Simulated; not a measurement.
A series of calculations on C4H9FOSi

**1. Relaxation**

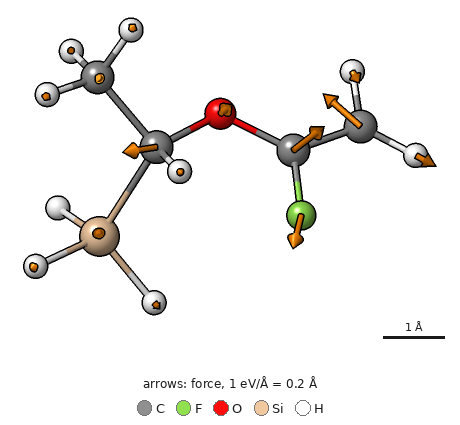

Starting geometry of C$_{4}$H$_{9}$FOSi with the computed forces as orange arrows. Style: ball-and-stick. Shown at a tilt.

The run was meant to prepare an end point of a later path (torsion) calculation, from a guessed geometry; whether the relaxed structure still is that end point isn't judged here.

Method: RKS B3LYP-D4/6-31G. Set-up: no spin polarisation; force threshold 0.015 eV/Å; at most 40 steps.

Is this structure relaxed? If not, where do the atoms go?

It isn't relaxed: the largest force vector, on a C atom, is 4.35 eV/Å. The final displacements have little in common with the starting forces (cosine between the two patterns 0.04). The atom that moves furthest after the best rigid fit is an H atom (0.96 Å). By element the largest moves are H 0.96 Å, F 0.81 Å, C 0.46 Å, O 0.35 Å, Si 0.30 Å. Among the contacts that change: C–O 1.391 → 1.502 Å, C–F 1.319 → 1.402 Å, C–H 1.030 → 1.080 Å, C–H 1.121 → 1.080 Å. Among the angles between lasting bonds that change: O–C–Si 116.6° → 109.5°, F–C–O 118.4° → 112.7°, C–C–H 114.4° → 119.9°. Among other motions, groups turn about C–O by about 40°. After 24 geometry steps the energy has fallen by 60.1 kJ/mol. Largest force component: 3.5 eV/Å at the start, 0.0045 eV/Å at the end. The run took 7.1 min on 1 thread of Intel(R) Xeon(R) Processor @ 2.50GHz (Skylake/Cascade Lake) (shared host), peak memory 0.24 GiB.

**2. Relaxation**

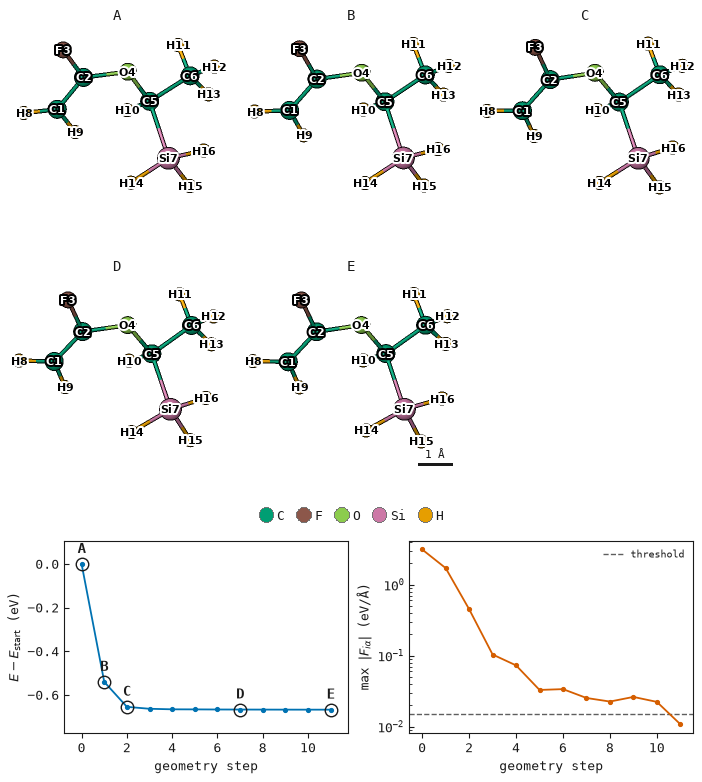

Frames of a relaxation of C₄H₉FOSi, marked on the history of the run. A ball-and-stick model, seen at a tilt.

The run was meant to prepare an end point of a later path (torsion) calculation, from a guessed geometry; whether the relaxed structure still is that end point isn't judged here.

Computed with an electronic-structure code, RKS B3LYP-D4/6-31G.

The input:
```yaml
crystal:
  periodic: [false, false, false]
  atoms:
    - { symbol: C, position_ang: [-0.3266, -2.7136, -1.3223] }
    - { symbol: C, position_ang: [0.1794, -1.5854, -0.8009] }
    - { symbol: F, position_ang: [1.4623, -1.6252, -0.4963] }
    - { symbol: O, position_ang: [-0.4952, -0.4398, -0.5819] }
    - { symbol: C, position_ang: [-1.84123, -0.38497, -0.92648] }
    - { symbol: C, position_ang: [-2.52491, 0.64625, 0.00841] }
    - { symbol: Si, position_ang: [-2.24377, -0.01814, -2.77948] }
    - { symbol: H, position_ang: [0.2544, -3.5426, -1.5138] }
    - { symbol: H, position_ang: [-1.4203, -2.6623, -1.5613] }
    - { symbol: H, position_ang: [-2.30207, -1.34562, -0.72811] }
    - { symbol: H, position_ang: [-2.31254, 0.38543, 1.02867] }
    - { symbol: H, position_ang: [-2.11953, 1.63727, -0.16048] }
    - { symbol: H, position_ang: [-3.59235, 0.73328, -0.11027] }
    - { symbol: H, position_ang: [-1.60721, -0.97857, -3.67484] }
    - { symbol: H, position_ang: [-3.6859, -0.02015, -2.99986] }
    - { symbol: H, position_ang: [-1.75492, 1.36552, -3.15052] }
basis:
  gaussian: { orbitals: "6-31G" }
hamiltonian:
  xc: b3lyp
  dispersion: d4
relax:
  f_tol: 0.015
  max_steps: 40
```

Run as
```bash
dft run input.yaml --threads 1 --pin off --max-ram 2048MiB --backend cpu --events-out ev --progress --plain --runs-dir out
```

**What happens along the run?**

The energy falls by 0.667 eV in 11 geometry steps. Largest force component: 3.1 eV/Å at the start, 0.011 eV/Å at the end. The largest move after the best rigid fit is that of H9, 0.32 Å. By element the largest moves are H 0.32 Å, C 0.14 Å, F 0.14 Å, O 0.07 Å, Si 0.06 Å. Near-neighbour distances that change, for instance: O4–C5 1.391 → 1.485 Å, C2–F3 1.319 → 1.380 Å, C1–H8 1.030 → 1.080 Å, C1–H9 1.121 → 1.079 Å. Among the angles between lasting bonds that change: F3–C2–O4 118.4° → 107.8°, C2–C1–H9 114.4° → 122.3°, O4–C5–Si7 116.6° → 109.2°. Cost: 3.5 min on 1 thread of Intel(R) Xeon(R) Processor @ 2.50GHz (Skylake/Cascade Lake), with other jobs on the host, peak memory 0.23 GiB. From step 0 to 1: H9 moves most (0.20 Å), energy −0.540 eV. From step 1 to 2: H9 moves most (0.11 Å), energy −0.114 eV. From step 2 to 7: H atoms move most (0.07 Å), energy −0.012 eV. From step 7 to 11: H atoms move most (0.10 Å), energy −0.001 eV.

```
step  E − E(0), eV  largest force component, eV/Å
   0        0.0000                         3.1342
   1       -0.5399                         1.7133
   2       -0.6542                         0.4516
   3       -0.6631                         0.1038
   4       -0.6656                         0.0729
   5       -0.6659                         0.0329
   6       -0.6664                         0.0337
   7       -0.6666                         0.0253
   8       -0.6668                         0.0225
   9       -0.6670                         0.0262
  10       -0.6671                         0.0223
  11       -0.6672                         0.0108
```

**3. Path**

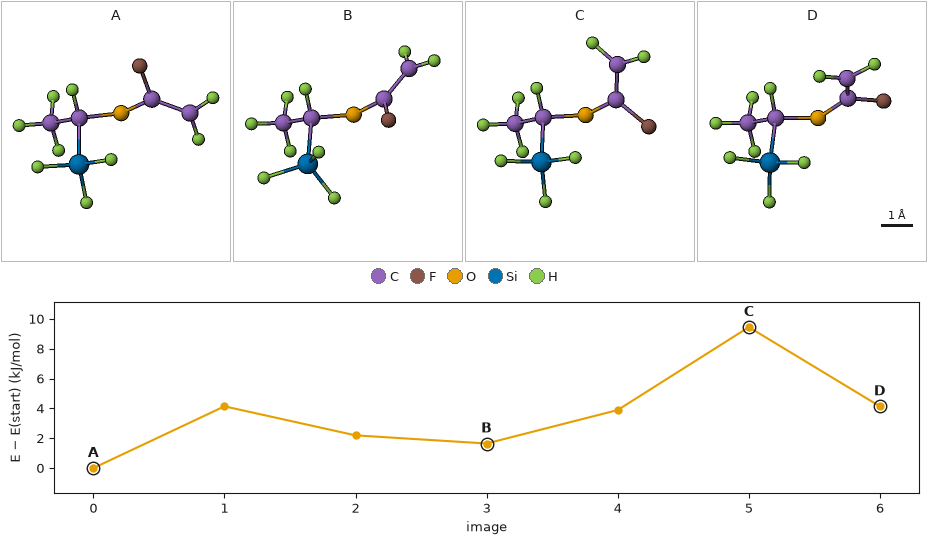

NEB run on C₄H₉FOSi. Images are numbered from 0 (start) to 6 (end). Frames A to D are images 0, 3, 5, 6. Style: ball-and-stick. Shown from a free direction.

Theory: RKS B3LYP-D4/6-31G. Set-up: 5 movable images; climbing image; force threshold 0.03 eV/Å; iteration limit 19; starting path through a guess of the saddle point.

Question: What happens along the path, and what is the barrier?

Answer: The path has more than one stage, and so few images may leave a stage unresolved. No bond forms or breaks between the ends. Bond angles that change up to the highest image, for instance: C–C–O 126.3° → 129.3°, F–C–O 112.7° → 110.0°. Forward barrier 9.4 kJ/mol, backward barrier 5.3 kJ/mol, with image 5 at the top; the reaction energy is +4.1 kJ/mol. The profile has 2 maxima (images 1, 5) with a dip at image 3 (+1.6 kJ/mol), so the process runs in steps. The band converged in 18 iterations. The largest component of the band force went from 71 to 0.025 eV/Å. The climbing image converged on the top of the path. Its vibrational analysis gives one imaginary mode (51i cm⁻¹), as a transition state must have.
